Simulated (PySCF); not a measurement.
# C5H8O2, SMILES `COC(=O)C(C)=C`: electronic structure

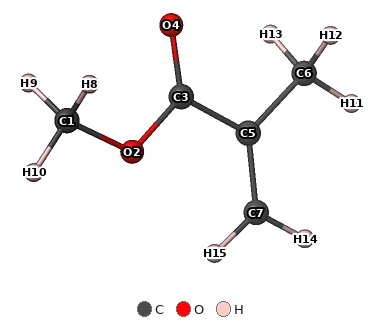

The molecule, with its atoms numbered as below. No frequency check shows the geometry to be a minimum.

Geometry (Å), atoms numbered from 1:

```
C1      -2.5301   -0.1608    0.0001
O2      -1.1938   -0.6378    0.0014
C3      -0.2382    0.3058    0.0002
O4      -0.4853    1.4872   -0.0012
C5       1.1382   -0.2592    0.0001
C6       2.2262    0.7667    0.0016
C7       1.3508   -1.5707   -0.0009
H8      -2.7170    0.4494    0.8855
H9      -2.7161    0.4474   -0.8889
H10     -3.1672   -1.0414    0.0007
H11      3.2049    0.2961   -0.0021
H12      2.1297    1.4071    0.8756
H13      2.1306    1.4052   -0.8760
H14      2.3490   -1.9758   -0.0004
H15      0.5373   -2.2742   -0.0022
```

### 1. Bonding charge

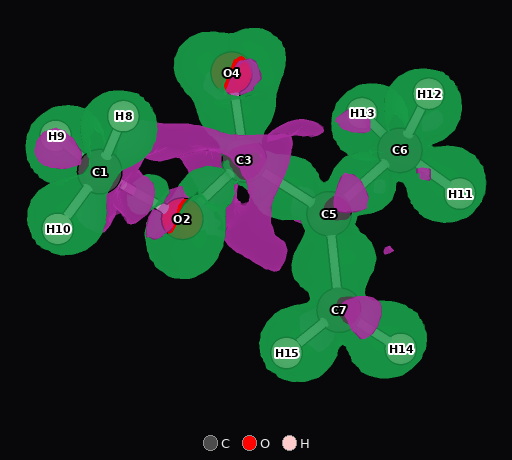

Deformation density (molecule less spherical, spin-averaged free atoms at the same positions), surfaces at ±0.1 e/Å³; green: gain, purple: loss.

Level of theory: BLYP/6-311G** (PySCF), at a geometry from GFN2-xTB.

Question: Describe the bonding that the map shows.

Answer: The five largest and four smallest: C1–H10: +0.72 e/Å³ at the bond critical point (bond length 1.09 Å, Mayer order 1.0). C1–H8 and C1–H9: +0.71 e/Å³ at the bond critical point (bond length 1.09 Å, Mayer order 1.0). C7–H15: +0.71 e/Å³ at the bond critical point (bond length 1.07 Å, Mayer order 0.9). C7–H14: +0.69 e/Å³ at the bond critical point (bond length 1.08 Å, Mayer order 1.0). C5–C7: +0.69 e/Å³ at the bond critical point (bond length 1.33 Å, Mayer order 1.9). C3–C5: +0.53 e/Å³ at the bond critical point (bond length 1.49 Å, Mayer order 1.0). C5–C6: +0.46 e/Å³ at the bond critical point (bond length 1.50 Å, Mayer order 1.0). O2–C3: +0.21 e/Å³ at the bond critical point (bond length 1.34 Å, Mayer order 1.2). C1–O2: 0.00 e/Å³ at the bond critical point (bond length 1.42 Å, Mayer order 0.9); up to 0.6 Å beside the axis the gain reaches +0.28 e/Å³. In all, 3.2 electrons gather in the regions of gain relative to the promolecule. A small or negative value marks a very polar bond, one between electron-rich atoms, whose free-atom densities already overlap strongly, a long bond to a heavier atom, or a closed-shell contact such as a hydrogen bond.

Question: Where do the Hirshfeld charges lie?

Answer: The highest Hirshfeld charge is on C3 (+0.19 e), the lowest on O4 (−0.24 e).

### 2. Bond critical points

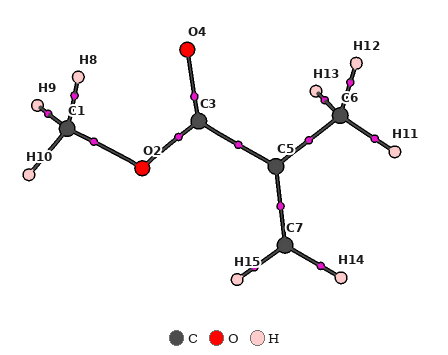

Molecular graph of the electron density (QTAIM): bond paths, bond critical points (magenta), ring points (cyan, if any); weak paths are dashed.

Question: How many critical points of each kind are there, and does the count close?

Answer: 15 nuclei, 14 bond, 0 ring and 0 cage critical points: 15 − 14 + 0 − 0 = 1, as the Poincaré–Hopf relation requires.

Question: Give the properties at the bond critical points.

Answer:
```
            bond  length (Å)  ρ (a.u.)  ∇²ρ (a.u.)     ε  H (a.u.)
           C3–O4       1.207     0.416       −0.20  0.08    −0.701
           C5–C7       1.329     0.344       −1.01  0.30    −0.392
           O2–C3       1.343     0.302       −0.48  0.02    −0.431
          C7–H15       1.075     0.285       −0.98  0.01    −0.286
          C1–H10       1.087     0.284       −0.97  0.04    −0.281
          C7–H14       1.077     0.282       −0.96  0.01    −0.282
 C1–H8 (2 alike)       1.091     0.281       −0.94  0.04    −0.274
          C6–H11       1.086     0.277       −0.92  0.01    −0.273
C6–H12 (2 alike)       1.088     0.275       −0.90  0.01    −0.270
           C3–C5       1.488     0.265       −0.64  0.12    −0.227
           C5–C6       1.495     0.254       −0.59  0.04    −0.211
           C1–O2       1.419     0.247       −0.36  0.02    −0.320
```

Question: What kind of interaction is C1–H10?

Answer: Shared-shell (covalent): ρ = 0.284, ∇²ρ = −0.97, H = −0.281 a.u.

### 3. Local ionisation energy

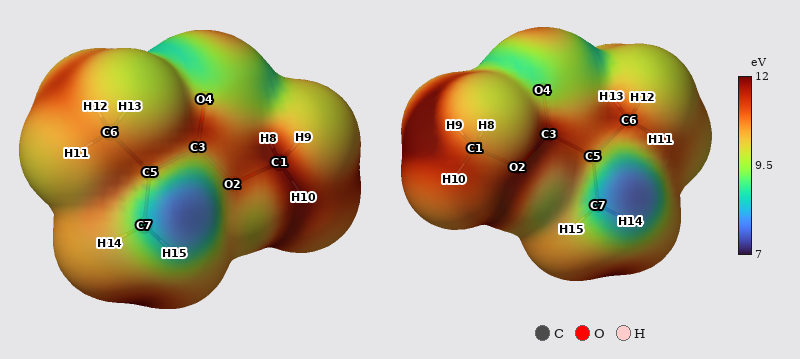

Average local ionisation energy on the surface of electron density 0.001 a.u. (back view left, front view right).

Question: Where are the most loosely bound electrons on this surface?

Answer: The lowest value is 7.6 eV, over C7, off the plane of its three bonds (2.0 Å), and at like points elsewhere. Further minima include 8.7 eV, near O4 (1.83 Å) and H13 (2.03 Å); 8.9 eV, about equally far (1.8 Å) from O4 and H9, and at like points elsewhere; 9.7 eV, 1.4 Å from H13. For comparison, the highest occupied orbital lies at −6.1 eV.

### 4. Excited states

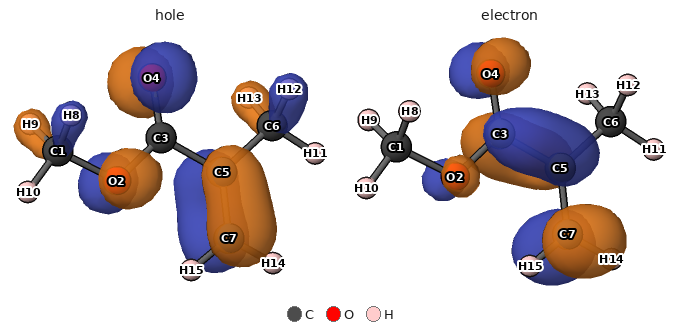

Leading natural transition orbital pair of S₃ (TDA singlet states); the surfaces enclose about 70 % of each orbital's density.

Level of theory: B3LYP/cc-pVDZ (PySCF), at a geometry from GFN2-xTB. Without diffuse functions Rydberg states are missing, so the states' numbers hold for this basis only.

Question: Give its energy and the atoms that hole and electron lie on.

Answer: 6.96 eV (178 nm), f = 0.286 (bright); the leading pair carries 88 %; hole on O4 (23 %), C7 (19 %) and O2 (16 %), electron on C7 (26 %), C3 (21 %) and C5 (17 %); their centroids lie 0.5 Å apart. In canonical orbitals it is mainly HOMO−2 → LUMO (54 %). The HOMO–LUMO gap is 6.30 eV.

### 5. In an electric field

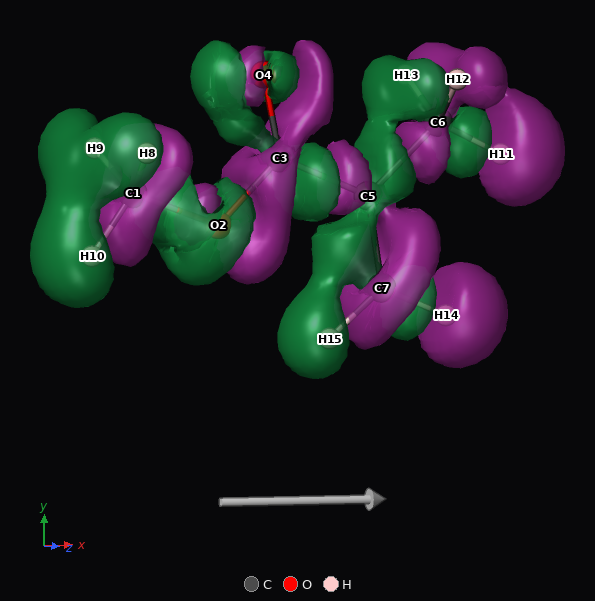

Change of the electron density in a uniform field of 0.10 V/Å along +x (arrow), surfaces at ±0.0008 e/Å³ (green: gain, purple: loss).

Method: B3LYP/6-311+G**; geometry: GFN2-xTB; program: PySCF. The basis has diffuse s and p functions alone, which still leaves polarisabilities too small, most of all across bonds.

The field was applied in both directions; the picture shows the one opposite to the script's first.

Question: How large is the response?

Answer: The induced dipole is 0.38 D (along the field); α along this axis, from the fields in both directions, is 75 bohr³ (11.2 Å³).

### 6. Removing or adding an electron

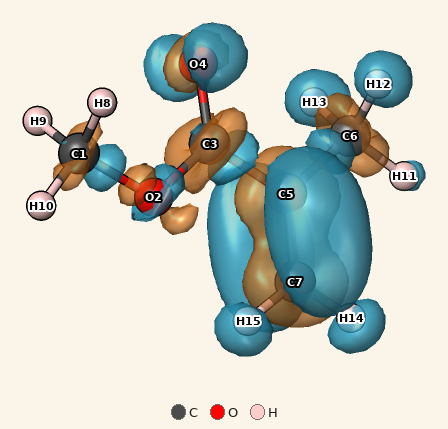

Fukui function f⁻ = ρ(N) − ρ(N−1) at fixed geometry, surfaces at ±0.03 e/Å³ (light blue positive, orange negative).

Computed with PySCF, HF/6-31+G*, geometry: GFN2-xTB.

Question: Which atoms respond most to the removal of an electron?

Answer: f⁻ (Hirshfeld-condensed) is largest on C7 (0.26) and C5 (0.22); the vertical ionisation energy is 8.84 eV (the stability of the cation's solution wasn't checked). Condensed values hint at sites of electrophilic attack but needn't mark the atom that reacts. Shares this close don't rank the sites. Orbital relaxation makes it negative in places (0.33 e in all).

```csv
atom,f⁻,charge
C1,+0.02,+0.04
O2,+0.01,−0.19
C3,+0.02,+0.26
O4,+0.11,−0.32
C5,+0.22,−0.06
C6,+0.05,−0.08
C7,+0.26,−0.06
H8,+0.01,+0.05
H9,+0.01,+0.05
H10,+0.02,+0.05
H11,+0.03,+0.04
H12,+0.05,+0.05
H13,+0.05,+0.05
H14,+0.07,+0.06
H15,+0.06,+0.06
```

### 7. Localised orbitals

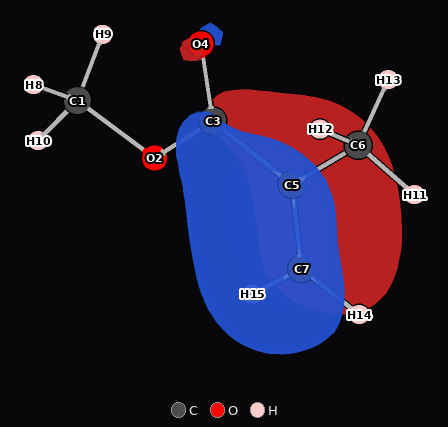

Pipek–Mezey orbitals, occupied; each surface holds about 85 % of the orbital's density. Energies are diagonal elements of the Fock matrix.

Level of theory: PBE0/6-311+G** (PySCF), at a geometry from GFN2-xTB.

Question: What does this orbital represent?

Answer: π bond C5–C7 (C5 48 %, C7 47 %, C3 4 %; −8.7 eV).

Time and hardware: 5 timed runs behind this (inputs of 15 atoms) took 8.2 s to 2.5 min of wall time each (median 23 s), on one thread of Intel Xeon 6975P-C (Granite Rapids). The hosts were shared with other jobs, which can slow a run.
